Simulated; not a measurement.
# HF/cc-pVTZ run of FH (hydrogen fluoride)

What is the vertical singlet–triplet gap of FH (hydrogen fluoride) at HF/cc-pVTZ? 

The results are computed with an electronic-structure code.

### Step 1. Starting point

FH has 2 atoms, charge 0, and is taken as a singlet. As SMILES, `F`. The coordinates come from a PBE0-D4/def2-TZVP relaxation.

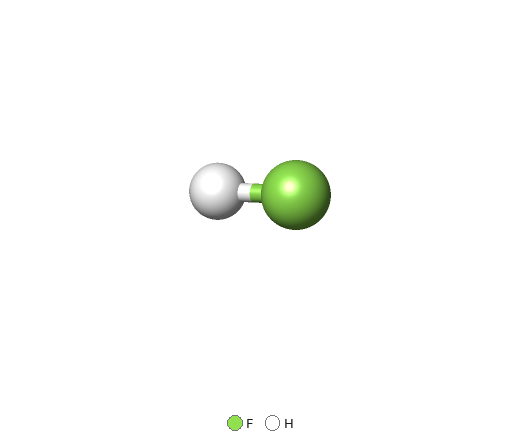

Viewed from a chosen angle; fluorine green, hydrogen white.

### Step 2. A single-point energy at HF/cc-pVTZ

File run.yaml:

```yaml
crystal:
  periodic: [false, false, false]
  atoms:
    - symbol: F
      position_ang: [-0.390000, 0.144600, -0.196400]
    - symbol: H
      position_ang: [0.390000, -0.144600, 0.196400]
basis:
  gaussian:
    orbitals: cc-pVTZ
magnetization:
  spin_polarized: false
  initial_magnetization: 0
hamiltonian:
  xc: hf
accuracy: high
output: {orbitals: {seedname: orbitals}}
```

On the command line:

```sh
$ dft run run.yaml --threads 1 --pin off --max-ram 3480MiB --events-out events.jsonl --progress --plain --runs-dir runs
```

The program printed:

```text
Warning: RAYON_NUM_THREADS=1 ignored (pool sized by the plan → 1); use --threads N
Functional definition: HF
  name "HF"
  exchange = exact_x
  correlation = 0
585 factors; integrals over basis functions are off by at most 3.6e-9 eV
mean field evaluation 1: about -2721.7808 eV, gradient 2.5e1 eV
mean field evaluation 2: about -2721.7808 eV, gradient 2.5e1 eV
mean field evaluation 4: about -2722.7088 eV, gradient 1.2e0 eV
mean field evaluation 8: about -2722.7132 eV, gradient 3.9e-5 eV
mean field -2722.71320180 eV, -100.0578646450 hartree, gradient 5.5e-9 eV, S^2 0.000000; 0 other end points of the search recorded, 0 dependent functions left out
reference -2722.71320180 eV, -100.0578646450 hartree; 5, 5 occupied and 39, 39 virtual orbitals, 585 factors
Total energy: -2722.71320180 eV, -100.0578646450 hartree
```

Wall time 0.18 s (1 thread of Arm Neoverse V1, shared host).

### Step 3. The triplet

File run.yaml:

```yaml
crystal:
  periodic: [false, false, false]
  atoms:
    - {symbol: F, position_ang: [-0.390000, 0.144600, -0.196400]}
    - {symbol: H, position_ang: [0.390000, -0.144600, 0.196400]}
basis:
  gaussian:
    orbitals: cc-pVTZ
magnetization:
  spin_polarized: true
  initial_magnetization: 2
hamiltonian:
  xc: hf
accuracy: high
output:
  orbitals: {seedname: orbitals}
```

On the command line:

```sh
$ dft run run.yaml --threads 1 --pin off --max-ram 3480MiB --events-out events.jsonl --progress --plain --runs-dir runs
```

The program printed:

```text
Warning: RAYON_NUM_THREADS=1 ignored (pool sized by the plan → 1); use --threads N
Functional definition: HF
  name "HF"
  exchange = exact_x
  correlation = 0
585 factors; integrals over basis functions are off by at most 3.6e-9 eV
mean field evaluation 1: about -2712.9169 eV, gradient 1.6e1 eV
mean field evaluation 2: about -2712.9507 eV, gradient 1.6e1 eV
mean field evaluation 4: about -2713.8518 eV, gradient 1.6e0 eV
mean field evaluation 8: about -2713.8715 eV, gradient 1.4e-4 eV
mean field evaluation 16: about -2713.8715 eV, gradient 8.6e-8 eV
mean field -2713.87154039 eV, -99.7329395811 hartree, gradient 8.6e-8 eV, S^2 2.004143; 0 other end points of the search recorded, 0 dependent functions left out
reference -2713.87154039 eV, -99.7329395811 hartree; 6, 4 occupied and 38, 40 virtual orbitals, 585 factors
Total energy: -2713.87154039 eV, -99.7329395811 hartree
```

Run time: 0.22 s. Hardware: 1 thread of Arm Neoverse V1, shared host.

### Step 4. Summary of results

Level: HF/cc-pVTZ.

| quantity | value |
| --- | --- |
| singlet: total energy | -100.05786 Eh |
| singlet: HOMO energy | -17.49 eV |
| singlet: LUMO energy | 3.88 eV |
| singlet: HOMO–LUMO gap | 21.37 eV |
| triplet: total energy | -99.73294 Eh |
| triplet: HOMO energy (highest over α and β) | -5.68 eV |
| triplet: LUMO energy (lowest over α and β) | -2.14 eV |
| triplet: ⟨S²⟩ | 2.004 |
| vertical energy of the triplet above the singlet | 8.842 eV |

What this shows: At this shape the triplet lies 8.84 eV (204 kcal/mol) above the singlet.
